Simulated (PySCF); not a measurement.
# C2H4BBrF2: core binding energies at several levels of theory, part 2 of 3

PySCF 2.14.0. Atoms count from 0. The steps go on from the part before.

## 6. Core-electron binding energies: PBE, X2C

What the job is given:

```
{"job": {"kind": "xps", "xc": "PBE"}, "charge": 0, "multiplicity": 1}
F      1.327144    -0.232928    -1.742542
B      1.414257     0.261707    -0.520813
F      2.591828     0.735325    -0.160705
C      0.192714     0.304132     0.459564
C     -1.030889    -0.435391    -0.028819
Br    -2.518908    -0.307172     1.222559
H      0.521310    -0.077503     1.440936
H     -0.040533     1.369872     0.638172
H     -0.844090    -1.509891    -0.154690
H     -1.405389    -0.036766    -0.980331
```

With the program's defaults for keys left out, this is: delta-SCF UKS PBE, pcX-2 on the ionised atom, pcseg-1 elsewhere, spin-free X2C.

The program printed:

```text
ground state, core basis on atom 0 (F), 148 functions
  cycle   1  E = -2901.36463463  |g| = 6.61e-01
  cycle   2  E = -2901.21616608  |g| = 1.20e+00
  cycle   3  E = -2901.43933403  |g| = 1.28e-01
  cycle   4  E = -2901.44269931  |g| = 3.74e-02
  cycle   5  E = -2901.44291805  |g| = 1.48e-02
  cycle   6  E = -2901.44295499  |g| = 5.29e-03
  cycle   7  E = -2901.44296061  |g| = 1.08e-03
  cycle   8  E = -2901.44296164  |g| = 2.51e-04
  E(ground) = -2901.44679391 Eh
hole in F 1s of atom 0
  cycle   1  E = -2875.09450322  |g| = 2.61e+00
  cycle   2  E = -2870.12029967  |g| = 3.18e+00
  cycle   3  E = -2871.78289430  |g| = 2.19e+00
  cycle   4  E = -2875.58441086  |g| = 9.67e-01
  cycle   5  E = -2875.88966575  |g| = 5.03e-01
  cycle   6  E = -2875.98138275  |g| = 1.16e-01
  cycle   7  E = -2875.98666160  |g| = 5.43e-02
  cycle   8  E = -2875.98818623  |g| = 1.51e-02
  cycle   9  E = -2875.98825821  |g| = 6.06e-03
  cycle  10  E = -2875.98827337  |g| = 7.61e-04
  cycle  11  E = -2875.98827497  |g| = 1.82e-04
  E(ion) = -2875.99225062 Eh   <S^2> = 0.7539   hole on atom = 1.000   binding energy = 692.653 eV
ground state, core basis on atom 1 (B), 148 functions
  cycle   1  E = -2901.39473099  |g| = 9.78e-02
  cycle   2  E = -2901.39192958  |g| = 1.55e-01
  cycle   3  E = -2901.39570590  |g| = 2.02e-02
  cycle   4  E = -2901.39574764  |g| = 1.18e-02
  cycle   5  E = -2901.39577244  |g| = 1.60e-03
  cycle   6  E = -2901.39577135  |g| = 3.21e-04
  E(ground) = -2901.39999336 Eh
hole in B 1s of atom 1
  cycle   1  E = -2893.70522374  |g| = 1.18e+00
  cycle   2  E = -2886.87817981  |g| = 3.00e+00
  cycle   3  E = -2893.73321843  |g| = 7.93e-01
  cycle   4  E = -2894.00371114  |g| = 4.70e-01
  cycle   5  E = -2893.46578694  |g| = 8.35e-01
  cycle   6  E = -2894.07596754  |g| = 1.37e-01
  cycle   7  E = -2893.86361781  |g| = 4.48e-01
  cycle   8  E = -2893.95023288  |g| = 3.47e-01
  cycle   9  E = -2893.97145033  |g| = 3.27e-01
  cycle  10  E = -2893.89017259  |g| = 4.03e-01
  cycle  11  E = -2893.89115766  |g| = 4.01e-01
  cycle  12  E = -2893.89846281  |g| = 3.91e-01
  cycle  13  E = -2893.90983234  |g| = 3.80e-01
  cycle  14  E = -2893.90852437  |g| = 3.81e-01
  cycle  15  E = -2893.90463964  |g| = 3.84e-01
  cycle  16  E = -2894.09149836  |g| = 2.74e-02
  cycle  17  E = -2894.08733259  |g| = 6.27e-02
  cycle  18  E = -2894.06885580  |g| = 1.54e-01
  cycle  19  E = -2894.08941847  |g| = 5.13e-02
  cycle  20  E = -2894.09208356  |g| = 7.07e-03
  cycle  21  E = -2894.09212880  |g| = 3.23e-03
  cycle  22  E = -2894.09213836  |g| = 1.53e-03
  cycle  23  E = -2894.09213938  |g| = 6.41e-04
  cycle  24  E = -2894.09213865  |g| = 2.24e-05
  E(ion) = -2894.09637743 Eh   <S^2> = 0.9240   hole on atom = 1.000   binding energy = 198.742 eV
ground state, core basis on atom 3 (C), 148 functions
  cycle   1  E = -2901.39283822  |g| = 7.69e-02
  cycle   2  E = -2901.39241352  |g| = 5.69e-02
  cycle   3  E = -2901.39262762  |g| = 4.58e-02
  cycle   4  E = -2901.39301604  |g| = 4.65e-03
  cycle   5  E = -2901.39302367  |g| = 1.09e-03
  cycle   6  E = -2901.39302152  |g| = 2.18e-04
  E(ground) = -2901.39690778 Eh
hole in C 1s of atom 3
  cycle   1  E = -2890.16692066  |g| = 1.53e+00
  cycle   2  E = -2888.73830169  |g| = 2.28e+00
  cycle   3  E = -2890.59932692  |g| = 4.86e-01
  cycle   4  E = -2890.63714731  |g| = 4.22e-01
  cycle   5  E = -2890.71838516  |g| = 7.89e-02
  cycle   6  E = -2890.72107048  |g| = 1.79e-02
  cycle   7  E = -2890.72120130  |g| = 8.35e-03
  cycle   8  E = -2890.72122199  |g| = 2.89e-03
  cycle   9  E = -2890.72122741  |g| = 6.40e-04
  cycle  10  E = -2890.72122632  |g| = 4.37e-04
  E(ion) = -2890.72513832 Eh   <S^2> = 0.7600   hole on atom = 1.000   binding energy = 290.394 eV
ground state, core basis on atom 4 (C), 148 functions
  cycle   1  E = -2901.39528663  |g| = 7.36e-02
  cycle   2  E = -2901.39506696  |g| = 3.54e-02
  cycle   3  E = -2901.39484441  |g| = 4.55e-02
  cycle   4  E = -2901.39537831  |g| = 4.49e-03
  cycle   5  E = -2901.39538186  |g| = 8.26e-04
  cycle   6  E = -2901.39538528  |g| = 2.38e-04
  E(ground) = -2901.39926507 Eh
hole in C 1s of atom 4
  cycle   1  E = -2890.12211113  |g| = 1.53e+00
  cycle   2  E = -2888.67758487  |g| = 2.28e+00
  cycle   3  E = -2890.57693606  |g| = 4.73e-01
  cycle   4  E = -2890.65115734  |g| = 2.62e-01
  cycle   5  E = -2890.68484461  |g| = 9.02e-02
  cycle   6  E = -2890.68756207  |g| = 2.55e-02
  cycle   7  E = -2890.68783474  |g| = 6.95e-03
  cycle   8  E = -2890.68785657  |g| = 3.14e-03
  cycle   9  E = -2890.68785864  |g| = 9.44e-04
  cycle  10  E = -2890.68785903  |g| = 3.32e-04
  E(ion) = -2890.69176051 Eh   <S^2> = 0.7651   hole on atom = 1.000   binding energy = 291.366 eV
```

It took 17 s on 1 thread of Arm Neoverse V2, shared host; peak memory 0.57 GiB.

Binding energies by hole, beside the orbital energy of the ground state; the difference holds orbital relaxation and, for a density functional, its self-interaction error:

```tsv
hole	stands for	environment	ΔSCF (eV)	−ε (eV)	⟨S²⟩
F1s on F0	F0, F2	fluorine bonded to B	692.65	661.3	0.754
B1s on B1	B1	boron bonded to C, 2 F	198.74 (doubtful)	179.9	0.924
C1s on C3	C3	sp3 CH2 bonded to B	290.39	269.6	0.760
C1s on C4	C4	sp3 CH2 bonded to Br	291.37	270.9	0.765
```

Each hole run stands for the others of its class of like atoms.

Doubtful: the ion did not converge, its hole moved, or its ⟨S²⟩ is well above 0.75.

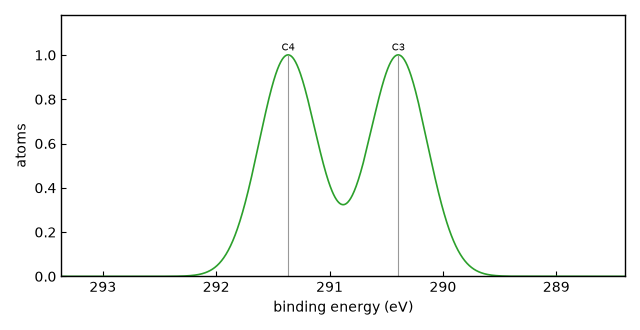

The C1s photoelectron lines, weighted by the number of atoms. Lines are broadened to a width of 0.60 eV (Gaussian).

## 7. Core holes by ΔSCF: HF, X2C

The job, as its differences from that of step 6:

```diff
@@ -1,2 +1,2 @@
-{"job": {"kind": "xps", "xc": "PBE"}, "charge": 0, "multiplicity": 1}
+{"job": {"kind": "xps", "xc": "HF"}, "charge": 0, "multiplicity": 1}
 F      1.327144    -0.232928    -1.742542
```

Method: delta-SCF UKS HF, pcX-2 on the ionised atom, pcseg-1 elsewhere, spin-free X2C.

The program printed:

```text
ground state, core basis on atom 0 (F), 148 functions
  cycle   1  E = -2898.71902263  |g| = 7.09e-01
  cycle   2  E = -2898.81229576  |g| = 4.22e-01
  cycle   3  E = -2898.84490443  |g| = 5.56e-02
  cycle   4  E = -2898.84610880  |g| = 1.26e-02
  cycle   5  E = -2898.84618015  |g| = 3.24e-03
  cycle   6  E = -2898.84618700  |g| = 1.16e-03
  cycle   7  E = -2898.84618777  |g| = 4.45e-04
  E(ground) = -2898.84618777 Eh
hole in F 1s of atom 0
  cycle   1  E = -2872.49622406  |g| = 2.56e+00
  cycle   2  E = -2873.16427964  |g| = 1.13e+00
  cycle   3  E = -2873.36847440  |g| = 8.25e-02
  cycle   4  E = -2873.37012722  |g| = 2.21e-02
  cycle   5  E = -2873.37033297  |g| = 1.13e-02
  cycle   6  E = -2873.37040534  |g| = 3.08e-03
  cycle   7  E = -2873.37041184  |g| = 6.85e-04
  cycle   8  E = -2873.37041221  |g| = 2.47e-04
  E(ion) = -2873.37041221 Eh   <S^2> = 0.7603   hole on atom = 1.000   binding energy = 693.231 eV
ground state, core basis on atom 1 (B), 148 functions
  cycle   1  E = -2898.79585608  |g| = 6.34e-02
  cycle   2  E = -2898.79627635  |g| = 3.67e-02
  cycle   3  E = -2898.79647096  |g| = 3.06e-03
  cycle   4  E = -2898.79647312  |g| = 5.58e-04
  cycle   5  E = -2898.79647321  |g| = 2.49e-04
  E(ground) = -2898.79647321 Eh
hole in B 1s of atom 1
  cycle   1  E = -2891.06768151  |g| = 1.15e+00
  cycle   2  E = -2891.34202467  |g| = 4.60e-01
  cycle   3  E = -2891.41341953  |g| = 1.60e-01
  cycle   4  E = -2891.42214365  |g| = 3.21e-02
  cycle   5  E = -2891.42281703  |g| = 1.26e-02
  cycle   6  E = -2891.42305636  |g| = 5.53e-03
  cycle   7  E = -2891.42310715  |g| = 2.63e-03
  cycle   8  E = -2891.42311887  |g| = 1.15e-03
  cycle   9  E = -2891.42312147  |g| = 4.45e-04
  E(ion) = -2891.42312147 Eh   <S^2> = 0.7683   hole on atom = 1.000   binding energy = 200.639 eV
ground state, core basis on atom 3 (C), 148 functions
  cycle   1  E = -2898.79225631  |g| = 3.05e-02
  cycle   2  E = -2898.79236877  |g| = 8.95e-03
  cycle   3  E = -2898.79238131  |g| = 3.95e-03
  cycle   4  E = -2898.79238424  |g| = 4.46e-04
  E(ground) = -2898.79238424 Eh
hole in C 1s of atom 3
  cycle   1  E = -2887.53980441  |g| = 1.50e+00
  cycle   2  E = -2887.89623582  |g| = 7.54e-01
  cycle   3  E = -2888.08381797  |g| = 1.08e-01
  cycle   4  E = -2888.08859414  |g| = 2.60e-02
  cycle   5  E = -2888.08907552  |g| = 1.53e-02
  cycle   6  E = -2888.08943962  |g| = 7.95e-03
  cycle   7  E = -2888.08959207  |g| = 2.32e-03
  cycle   8  E = -2888.08960383  |g| = 8.27e-04
  cycle   9  E = -2888.08960505  |g| = 4.12e-04
  E(ion) = -2888.08960505 Eh   <S^2> = 0.7819   hole on atom = 1.000   binding energy = 291.237 eV
ground state, core basis on atom 4 (C), 148 functions
  cycle   1  E = -2898.79619726  |g| = 2.97e-02
  cycle   2  E = -2898.79631872  |g| = 5.85e-03
  cycle   3  E = -2898.79632684  |g| = 2.60e-03
  cycle   4  E = -2898.79632868  |g| = 4.24e-04
  E(ground) = -2898.79632868 Eh
hole in C 1s of atom 4
  cycle   1  E = -2887.48346697  |g| = 1.49e+00
  cycle   2  E = -2887.74180633  |g| = 9.32e-01
  cycle   3  E = -2888.04282344  |g| = 1.41e-01
  cycle   4  E = -2888.05247209  |g| = 2.93e-02
  cycle   5  E = -2888.05351268  |g| = 1.85e-02
  cycle   6  E = -2888.05439550  |g| = 1.27e-02
  cycle   7  E = -2888.05498937  |g| = 7.68e-03
  cycle   8  E = -2888.05527691  |g| = 4.02e-03
  cycle   9  E = -2888.05539069  |g| = 3.21e-03
  cycle  10  E = -2888.05546324  |g| = 3.93e-03
  cycle  11  E = -2888.05537981  |g| = 2.86e-03
  cycle  12  E = -2888.05534077  |g| = 2.04e-03
  cycle  13  E = -2888.05534117  |g| = 7.27e-04
  cycle  14  E = -2888.05534200  |g| = 7.24e-04
  cycle  15  E = -2888.05534209  |g| = 3.13e-04
  E(ion) = -2888.05534209 Eh   <S^2> = 0.8447   hole on atom = 1.000   binding energy = 292.277 eV
```

It took 24 s on 1 thread of Arm Neoverse V2, shared host; peak memory 0.57 GiB.

Binding energies by hole, beside the orbital energy of the ground state; the difference holds orbital relaxation and, for a density functional, its self-interaction error:

```tsv
hole	stands for	environment	ΔSCF (eV)	−ε (eV)	⟨S²⟩
F1s on F0	F0, F2	fluorine bonded to B	693.23	717.0	0.760
B1s on B1	B1	boron bonded to C, 2 F	200.64	210.3	0.768
C1s on C3	C3	sp3 CH2 bonded to B	291.24	306.2	0.782
C1s on C4	C4	sp3 CH2 bonded to Br	292.28	307.8	0.845
```

Each hole run stands for the others of its class of like atoms.

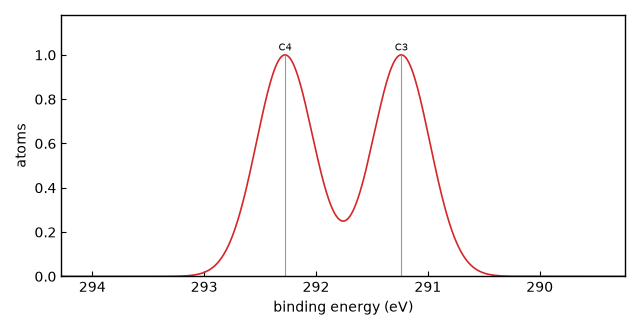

The C1s photoelectron lines, weighted by the number of atoms. Lines are broadened to a width of 0.60 eV (Gaussian).

## 8. Core-electron binding energies: SCAN, X2C

The job, as its differences from that of step 7:

```diff
@@ -1,2 +1,2 @@
-{"job": {"kind": "xps", "xc": "HF"}, "charge": 0, "multiplicity": 1}
+{"job": {"kind": "xps", "basis": "pcX-1"}, "charge": 0, "multiplicity": 1}
 F      1.327144    -0.232928    -1.742542
```

With the program's defaults for keys left out, this is: delta-SCF UKS SCAN, pcX-1 on the ionised atom, pcseg-1 elsewhere, spin-free X2C.

The program printed:

```text
ground state, core basis on atom 0 (F), 127 functions
  cycle   1  E = -2901.89567935  |g| = 7.00e-01
  cycle   2  E = -2901.79300060  |g| = 1.11e+00
  cycle   3  E = -2901.97331444  |g| = 1.04e-01
  cycle   4  E = -2901.97559371  |g| = 2.72e-02
  cycle   5  E = -2901.97573349  |g| = 9.49e-03
  cycle   6  E = -2901.97574644  |g| = 4.97e-03
  cycle   7  E = -2901.97575068  |g| = 1.50e-03
  cycle   8  E = -2901.97575185  |g| = 1.99e-04
  E(ground) = -2902.11732474 Eh
hole in F 1s of atom 0
  cycle   1  E = -2875.59983164  |g| = 2.57e+00
  cycle   2  E = -2873.87190705  |g| = 2.50e+00
  cycle   3  E = -2875.64621315  |g| = 1.06e+00
  cycle   4  E = -2876.43038643  |g| = 2.63e-01
  cycle   5  E = -2876.44634265  |g| = 1.65e-01
  cycle   6  E = -2876.45945753  |g| = 5.17e-02
  cycle   7  E = -2876.46044610  |g| = 2.07e-02
  cycle   8  E = -2876.46059887  |g| = 3.78e-03
  cycle   9  E = -2876.46060641  |g| = 1.41e-03
  cycle  10  E = -2876.46060962  |g| = 7.21e-04
  cycle  11  E = -2876.46060694  |g| = 1.75e-04
  E(ion) = -2876.60859911 Eh   <S^2> = 0.7560   hole on atom = 1.000   binding energy = 694.128 eV
ground state, core basis on atom 1 (B), 127 functions
  cycle   1  E = -2901.97753123  |g| = 3.69e-02
  cycle   2  E = -2901.97724634  |g| = 5.31e-02
  cycle   3  E = -2901.97767530  |g| = 7.53e-03
  cycle   4  E = -2901.97768248  |g| = 3.18e-03
  cycle   5  E = -2901.97768605  |g| = 4.52e-04
  E(ground) = -2902.11858969 Eh
hole in B 1s of atom 1
  cycle   1  E = -2894.25677247  |g| = 1.16e+00
  cycle   2  E = -2889.99115510  |g| = 2.49e+00
  cycle   3  E = -2894.36708327  |g| = 6.48e-01
  cycle   4  E = -2894.57414197  |g| = 3.66e-01
  cycle   5  E = -2894.40278135  |g| = 4.85e-01
  cycle   6  E = -2894.60900759  |g| = 1.65e-01
  cycle   7  E = -2894.61962155  |g| = 1.07e-01
  cycle   8  E = -2894.45984284  |g| = 3.84e-01
  cycle   9  E = -2894.59813155  |g| = 1.85e-01
  cycle  10  E = -2894.53873142  |g| = 3.02e-01
  cycle  11  E = -2894.61452290  |g| = 1.28e-01
  cycle  12  E = -2894.62853437  |g| = 3.92e-02
  cycle  13  E = -2894.62864638  |g| = 3.62e-02
  cycle  14  E = -2894.62997594  |g| = 7.79e-03
  cycle  15  E = -2894.62893289  |g| = 3.37e-02
  cycle  16  E = -2894.62977848  |g| = 1.60e-02
  cycle  17  E = -2894.63002288  |g| = 2.84e-03
  cycle  18  E = -2894.63002831  |g| = 1.21e-03
  cycle  19  E = -2894.63002947  |g| = 5.33e-04
  cycle  20  E = -2894.63003122  |g| = 5.09e-04
  cycle  21  E = -2894.63003102  |g| = 4.69e-04
  E(ion) = -2894.77294379 Eh   <S^2> = 0.9357   hole on atom = 1.000   binding energy = 199.885 eV
ground state, core basis on atom 3 (C), 127 functions
  cycle   1  E = -2901.97816377  |g| = 3.24e-02
  cycle   2  E = -2901.97806221  |g| = 3.59e-02
  cycle   3  E = -2901.97835643  |g| = 5.06e-03
  cycle   4  E = -2901.97835960  |g| = 3.88e-03
  cycle   5  E = -2901.97836559  |g| = 6.28e-04
  cycle   6  E = -2901.97836385  |g| = 6.26e-05
  E(ground) = -2902.11747551 Eh
hole in C 1s of atom 3
  cycle   1  E = -2890.71762929  |g| = 1.51e+00
  cycle   2  E = -2889.96034912  |g| = 1.85e+00
  cycle   3  E = -2891.19364143  |g| = 4.27e-01
  cycle   4  E = -2891.24073492  |g| = 2.81e-01
  cycle   5  E = -2891.27380316  |g| = 5.16e-02
  cycle   6  E = -2891.27484218  |g| = 1.05e-02
  cycle   7  E = -2891.27488627  |g| = 5.60e-03
  cycle   8  E = -2891.27489933  |g| = 3.02e-03
  cycle   9  E = -2891.27490228  |g| = 7.29e-04
  cycle  10  E = -2891.27490621  |g| = 2.84e-04
  E(ion) = -2891.41230573 Eh   <S^2> = 0.7664   hole on atom = 1.000   binding energy = 291.303 eV
ground state, core basis on atom 4 (C), 127 functions
  cycle   1  E = -2901.97821794  |g| = 4.67e-02
  cycle   2  E = -2901.97777395  |g| = 6.18e-02
  cycle   3  E = -2901.97867578  |g| = 8.03e-03
  cycle   4  E = -2901.97868839  |g| = 4.55e-03
  cycle   5  E = -2901.97869533  |g| = 8.75e-04
  cycle   6  E = -2901.97869478  |g| = 2.87e-04
  E(ground) = -2902.11705330 Eh
hole in C 1s of atom 4
  cycle   1  E = -2890.66996773  |g| = 1.51e+00
  cycle   2  E = -2889.64897941  |g| = 2.00e+00
  cycle   3  E = -2891.13701197  |g| = 4.62e-01
  cycle   4  E = -2891.22123518  |g| = 1.87e-01
  cycle   5  E = -2891.23823341  |g| = 7.17e-02
  cycle   6  E = -2891.23992723  |g| = 2.14e-02
  cycle   7  E = -2891.24012150  |g| = 5.68e-03
  cycle   8  E = -2891.24014484  |g| = 3.39e-03
  cycle   9  E = -2891.24015260  |g| = 1.62e-03
  cycle  10  E = -2891.24015286  |g| = 7.74e-04
  cycle  11  E = -2891.24015589  |g| = 2.36e-04
  E(ion) = -2891.37568088 Eh   <S^2> = 0.7770   hole on atom = 1.000   binding energy = 292.288 eV
```

Wall time 21 s (1 thread of Arm Neoverse V2, shared host); peak memory 0.48 GiB.

The holes in one table. −ε is the ground-state orbital energy:

```tsv
hole	stands for	environment	ΔSCF (eV)	−ε (eV)	⟨S²⟩
F1s on F0	F0, F2	fluorine bonded to B	694.13	667.2	0.756
B1s on B1	B1	boron bonded to C, 2 F	199.89 (doubtful)	183.2	0.936
C1s on C3	C3	sp3 CH2 bonded to B	291.30	274.1	0.766
C1s on C4	C4	sp3 CH2 bonded to Br	292.29	275.4	0.777
```

Each hole run stands for the others of its class of like atoms.

Doubtful: the ion did not converge, its hole moved, or its ⟨S²⟩ is well above 0.75.

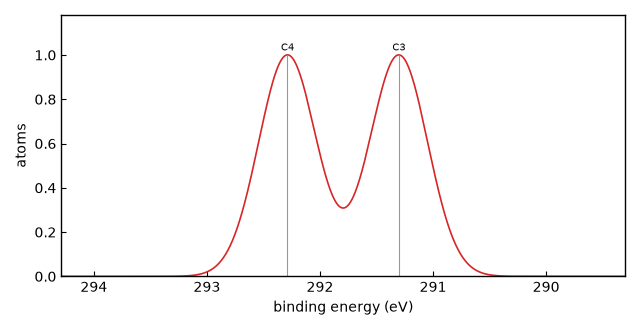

The C1s photoelectron lines, weighted by the number of atoms. Lines are broadened to a width of 0.60 eV (Gaussian).

(Continued in part 3 of 3.)
